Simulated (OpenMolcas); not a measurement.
# A workflow on [SiH3]+ (SMILES [SiH3+])

Aim: the energy (UHF/aug-cc-pVTZ), then the energy (CASSCF(2,2)/aug-cc-pVTZ), then the energy (CASPT2(2,2)/aug-cc-pVTZ), then a single-point energy, then the energy (SC-NEVPT2(2,2)/aug-cc-pVTZ) of [SiH3]+. 

Program for the calculation: OpenMolcas 26.06.

### 1 Starting point

The species is [SiH3]+ (4 atoms), meant as a singlet with charge +1. SMILES: `[SiH3+]`. The Si1–H2 distance was set to 3.238 Å, away from the relaxed value. At this shape a bond of the SMILES string is far longer than usual.

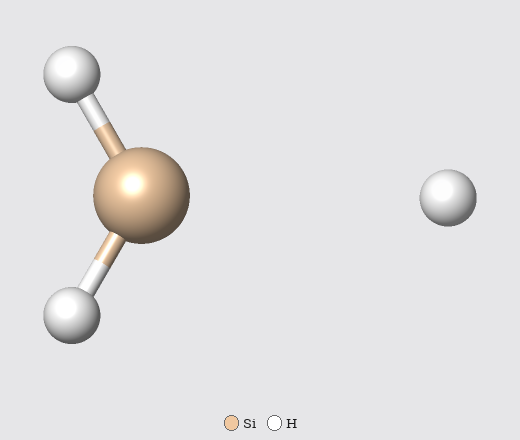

Viewed from a chosen angle; silicon light orange, hydrogen white.

### 2 A single-point energy at UHF/aug-cc-pVTZ (RICD fitting) (run 1)

The input, step1.inp:

```
* H3Si Hartree-Fock
&GATEWAY
BasLib = $CurrDir
Coord
4
angstrom
Si      -0.824286      -0.810486      -1.335610
H        0.686900       0.675400       1.113000
H       -0.942686      -2.277686      -1.345510
H       -1.392786      -0.018786      -2.438710
Basis = aug-cc-pVTZ
Group = NoSym
RICD
&SEWARD
&SCF
UHF
Charge = 1
Scramble = 0.25
PrOrbitals = 1 1
```

The basis set aug-cc-pVTZ is read from a file made from the Basis Set Exchange's data (not shown).

The run is started by

```
$ export MOLCAS_MEM=1860
$ pymolcas step1.inp > step1.log
```

What it wrote:

```text
--- Start Module: gateway ---
[...]
--- Stop Module: gateway /rc=_RC_ALL_IS_WELL_ ---
--- Start Module: seward ---
[...]
      Basis functions          119
--- Stop Module: seward /rc=_RC_ALL_IS_WELL_ ---
--- Start Module: scf ---
[...]
       Convergence after  25 Iterations
[...]
::    Total SCF energy                               -290.2436296378
[...]
      Total spin, S                                     0.6017674945
[...]
      Total electronic charge=   16.000000
      Total            charge=    1.000000
[...]
      Dipole Moment (debye):
      Origin of the operator (angstrom)=   -0.7975   -0.7841   -1.2922
                   X= -1.0729E-01               Y= -1.0559E-01               Z= -1.7402E-01           Total=  2.3009E-01
      Center of Charge (angstrom)
[...]
--- Stop Module: scf /rc=_RC_ALL_IS_WELL_ ---
[...]
```

It took 7.8 s on 1 thread of Intel Xeon 6975P-C (Granite Rapids), shared host; peak memory 0.089 GiB.

### 3 A single-point energy at CASSCF(2,2)/aug-cc-pVTZ (RICD fitting) (run 2)

The input, step2.inp:

```
* H3Si CASSCF

&GATEWAY
 BasLib=$CurrDir
 Coord
 4
 angstrom
 Si      -0.824286      -0.810486      -1.335610
 H        0.686900       0.675400       1.113000
 H       -0.942686      -2.277686      -1.345510
 H       -1.392786      -0.018786      -2.438710
 Basis=aug-cc-pVTZ
 Group=NoSym
 RICD

&SEWARD

&RASSCF
 FileOrb=$CurrDir/step1.UnaOrb
 Spin=1
 Nactel=2 0 0
 Inactive=7
 Ras2=2
 OrbListing=Few
 OrbAppear=Compact
```

The basis set aug-cc-pVTZ is read from a file made from the Basis Set Exchange's data (not shown).

The run is started by

```
$ export MOLCAS_MEM=1860
$ pymolcas step2.inp > step2.log
```

What it wrote:

```text
--- Start Module: gateway ---
[...]
--- Stop Module: gateway /rc=_RC_ALL_IS_WELL_ ---
--- Start Module: seward ---
[...]
      Basis functions          119
--- Stop Module: seward /rc=_RC_ALL_IS_WELL_ ---
--- Start Module: rasscf ---
[...]
      Number of active orbitals                  2
[...]
      Spin quantum number                      0.0
[...]
      Active orbitals                            2
[...]
      Number of CSFs                             3
[...]
      Number of root(s) required                 1
[...]
      Convergence after  9 iterations
[...]
      printout of CI-coefficients larger than  0.05 for root  1
      energy=    -290.247169
      conf/sym  11     Coeff  Weight
             1  20  -0.83691 0.70042
             3  02   0.54734 0.29958
      Natural orbitals and occupation numbers for root  1
      sym 1:   1.400848   0.599152
      ************************************************************************************************************************
      *                                                    Final results                                                     *
[...]
::    RASSCF root number  1 Total energy:   -290.24716929
[...]
      Total electronic charge=   16.000000
      Total            charge=    1.000000
[...]
      Dipole Moment (debye):
      Origin of the operator (angstrom)=   -0.7975   -0.7841   -1.2922
                   X= -4.4890E-02               Y= -4.4188E-02               Z= -7.2829E-02           Total=  9.6290E-02
      Center of Charge (angstrom)
[...]
--- Stop Module: rasscf /rc=_RC_ALL_IS_WELL_ ---
[...]
```

It took 4.2 s on 1 thread of Intel Xeon 6975P-C (Granite Rapids), shared host; peak memory 0.093 GiB.

### 4 The energy at CASPT2(2,2)/aug-cc-pVTZ (RICD fitting) (run 3)

The input, step3.inp:

```
* H3Si CASPT2
&GATEWAY
BasLib = $CurrDir
Coord
4
angstrom
Si      -0.824286      -0.810486      -1.335610
H        0.686900       0.675400       1.113000
H       -0.942686      -2.277686      -1.345510
H       -1.392786      -0.018786      -2.438710
Basis = aug-cc-pVTZ
Group = NoSym
RICD
&SEWARD
&RASSCF
FileOrb = $CurrDir/step2.RasOrb
Spin = 1
Nactel = 2 0 0
Inactive = 7
Ras2 = 2
OrbListing = Few
OrbAppear = Compact
&CASPT2
IPEA = 0.25
Imaginary = 0.1
Frozen = 5
```

The basis set aug-cc-pVTZ is read from a file made from the Basis Set Exchange's data (not shown).

The run is started by

```
$ export MOLCAS_MEM=1860
$ pymolcas step3.inp > step3.log
```

What it wrote:

```text
--- Start Module: gateway ---
[...]
--- Stop Module: gateway /rc=_RC_ALL_IS_WELL_ ---
[...]
      Basis functions          119
[...]
--- Start Module: rasscf ---
[...]
      Number of active orbitals                  2
[...]
      Spin quantum number                      0.0
[...]
      Active orbitals                            2
[...]
      Number of CSFs                             3
[...]
      Number of root(s) required                 1
[...]
      Convergence after  4 iterations
[...]
      printout of CI-coefficients larger than  0.05 for root  1
      energy=    -290.247169
      conf/sym  11     Coeff  Weight
             1  20  -0.83691 0.70042
             3  02   0.54734 0.29958
      Natural orbitals and occupation numbers for root  1
      sym 1:   1.400846   0.599154
      ************************************************************************************************************************
      *                                                    Final results                                                     *
[...]
::    RASSCF root number  1 Total energy:   -290.24716929
[...]
      Total electronic charge=   16.000000
      Total            charge=    1.000000
[...]
      Dipole Moment (debye):
      Origin of the operator (angstrom)=   -0.7975   -0.7841   -1.2922
                   X= -4.4891E-02               Y= -4.4172E-02               Z= -7.2795E-02           Total=  9.6258E-02
      Center of Charge (angstrom)
[...]
--- Stop Module: rasscf /rc=_RC_ALL_IS_WELL_ ---
[...]
--- Start Module: caspt2 ---
[...]
      E2 (Variational):          -0.0806401447
      Total energy:            -290.3278094397
[...]
      Reference weight:           0.96556
[...]
::    CASPT2 Root  1     Total energy:   -290.32780944
[...]
--- Stop Module: caspt2 /rc=_RC_ALL_IS_WELL_ ---
[...]
```

It took 4.2 s on 1 thread of Intel Xeon 6975P-C (Granite Rapids), shared host; peak memory 0.13 GiB.

### 5 A single-point energy at CASPT2[IPEA 0](2,2)/aug-cc-pVTZ (RICD fitting) (run 4)

The input, step4.inp:

```
&GATEWAY
BasLib = $CurrDir
Coord
4
angstrom
Si      -0.824286      -0.810486      -1.335610
H        0.686900       0.675400       1.113000
H       -0.942686      -2.277686      -1.345510
H       -1.392786      -0.018786      -2.438710
Basis = aug-cc-pVTZ
Group = NoSym
RICD
&SEWARD
&RASSCF
FileOrb = $CurrDir/step2.RasOrb
Spin = 1
Nactel = 2 0 0
Inactive = 7
Ras2 = 2
OrbListing = Few
OrbAppear = Compact
&CASPT2
IPEA = 0
Imaginary = 0.1
Frozen = 5
```

The basis set aug-cc-pVTZ is read from a file made from the Basis Set Exchange's data (not shown).

The run is started by

```
$ export MOLCAS_MEM=1860
$ pymolcas step4.inp > step4.log
```

What it wrote:

```text
--- Start Module: gateway ---
[...]
--- Stop Module: gateway /rc=_RC_ALL_IS_WELL_ ---
[...]
      Basis functions          119
[...]
--- Start Module: rasscf ---
[...]
      Number of active orbitals                  2
[...]
      Spin quantum number                      0.0
[...]
      Active orbitals                            2
[...]
      Number of CSFs                             3
[...]
      Number of root(s) required                 1
[...]
      Convergence after  4 iterations
[...]
      printout of CI-coefficients larger than  0.05 for root  1
      energy=    -290.247169
      conf/sym  11     Coeff  Weight
             1  20  -0.83691 0.70042
             3  02   0.54734 0.29958
      Natural orbitals and occupation numbers for root  1
      sym 1:   1.400846   0.599154
      ************************************************************************************************************************
      *                                                    Final results                                                     *
[...]
::    RASSCF root number  1 Total energy:   -290.24716929
[...]
      Total electronic charge=   16.000000
      Total            charge=    1.000000
[...]
      Dipole Moment (debye):
      Origin of the operator (angstrom)=   -0.7975   -0.7841   -1.2922
                   X= -4.4891E-02               Y= -4.4172E-02               Z= -7.2795E-02           Total=  9.6258E-02
      Center of Charge (angstrom)
[...]
--- Stop Module: rasscf /rc=_RC_ALL_IS_WELL_ ---
[...]
--- Start Module: caspt2 ---
[...]
      E2 (Variational):          -0.0822406779
      Total energy:            -290.3294099729
[...]
      Reference weight:           0.96353
[...]
::    CASPT2 Root  1     Total energy:   -290.32940997
[...]
--- Stop Module: caspt2 /rc=_RC_ALL_IS_WELL_ ---
[...]
```

Wall time 4.2 s (1 thread of Intel Xeon 6975P-C (Granite Rapids), shared host); peak memory 0.13 GiB.

### 6 The energy at SC-NEVPT2(2,2)/aug-cc-pVTZ (RICD fitting) (run 5)

The input, step5.inp:

```
&gateway
 baslib = $CurrDir
 coord
 4
 angstrom
 Si      -0.824286      -0.810486      -1.335610
 H        0.686900       0.675400       1.113000
 H       -0.942686      -2.277686      -1.345510
 H       -1.392786      -0.018786      -2.438710
 basis = aug-cc-pVTZ
 group = NoSym
 ricd

&seward

&rasscf
 fileorb = $CurrDir/step2.RasOrb
 spin = 1
 nactel = 2 0 0
 inactive = 7
 ras2 = 2
 orblisting = Few
 orbappear = Compact

&caspt2
 sc-nevpt2
 frozen = 5
```

The basis set aug-cc-pVTZ is read from a file made from the Basis Set Exchange's data (not shown).

The run is started by

```
$ export MOLCAS_MEM=1860
$ pymolcas step5.inp > step5.log
```

What it wrote:

```text
--- Start Module: gateway ---
[...]
--- Stop Module: gateway /rc=_RC_ALL_IS_WELL_ ---
[...]
      Basis functions          119
[...]
--- Start Module: rasscf ---
[...]
      Number of active orbitals                  2
[...]
      Spin quantum number                      0.0
[...]
      Active orbitals                            2
[...]
      Number of CSFs                             3
[...]
      Number of root(s) required                 1
[...]
      Convergence after  4 iterations
[...]
      printout of CI-coefficients larger than  0.05 for root  1
      energy=    -290.247169
      conf/sym  11     Coeff  Weight
             1  20  -0.83691 0.70042
             3  02   0.54734 0.29958
      Natural orbitals and occupation numbers for root  1
      sym 1:   1.400846   0.599154
      ************************************************************************************************************************
      *                                                    Final results                                                     *
[...]
::    RASSCF root number  1 Total energy:   -290.24716929
[...]
      Total electronic charge=   16.000000
      Total            charge=    1.000000
[...]
      Dipole Moment (debye):
      Origin of the operator (angstrom)=   -0.7975   -0.7841   -1.2922
                   X= -4.4891E-02               Y= -4.4172E-02               Z= -7.2795E-02           Total=  9.6258E-02
      Center of Charge (angstrom)
[...]
--- Stop Module: rasscf /rc=_RC_ALL_IS_WELL_ ---
[...]
--- Start Module: caspt2 ---
[...]
      E2 (Variational):          -0.0791337451
[...]
      E2 (Variational):          -0.0791173369
      Total energy:            -290.3262866319
[...]
      Reference weight:           0.96714
[...]
::    SC-NEVPT2 Root  1     Total energy:   -290.32628663
[...]
--- Stop Module: caspt2 /rc=_RC_ALL_IS_WELL_ ---
[...]
```

Wall time 4.2 s (1 thread of Intel Xeon 6975P-C (Granite Rapids), shared host); peak memory 0.14 GiB.

### 7 What came out

| quantity | value |
| --- | --- |
| run 1, UHF/aug-cc-pVTZ: total energy | -290.24363 Eh |
| run 1, UHF/aug-cc-pVTZ: HOMO energy | -17.85 eV |
| run 1, UHF/aug-cc-pVTZ: LUMO energy | -7.03 eV |
| run 1, UHF/aug-cc-pVTZ: HOMO–LUMO gap | 10.82 eV |
| run 1, UHF/aug-cc-pVTZ: ⟨S²⟩ | 0.964 |
| run 2, CASSCF(2,2)/aug-cc-pVTZ: total energy | -290.24717 Eh |
| run 3, CASPT2(2,2)/aug-cc-pVTZ: total energy | -290.32781 Eh |
| run 4, CASPT2[IPEA 0](2,2)/aug-cc-pVTZ: total energy | -290.32941 Eh |
| run 5, SC-NEVPT2(2,2)/aug-cc-pVTZ: total energy | -290.32629 Eh |

What this shows: ⟨S²⟩ (run 1, UHF/aug-cc-pVTZ) is 0.96 where a pure singlet has 0.00: the reference is spin-contaminated. Mulliken charges (run 3, CASPT2(2,2)/aug-cc-pVTZ) of the CASSCF density run from +0.02 on H3 to +0.94 on Si1; in a basis this large or diffuse they mean little. Mulliken charges (run 4, CASPT2[IPEA 0](2,2)/aug-cc-pVTZ) of the CASSCF density run from +0.02 on H3 to +0.94 on Si1; in a basis this large or diffuse they mean little.
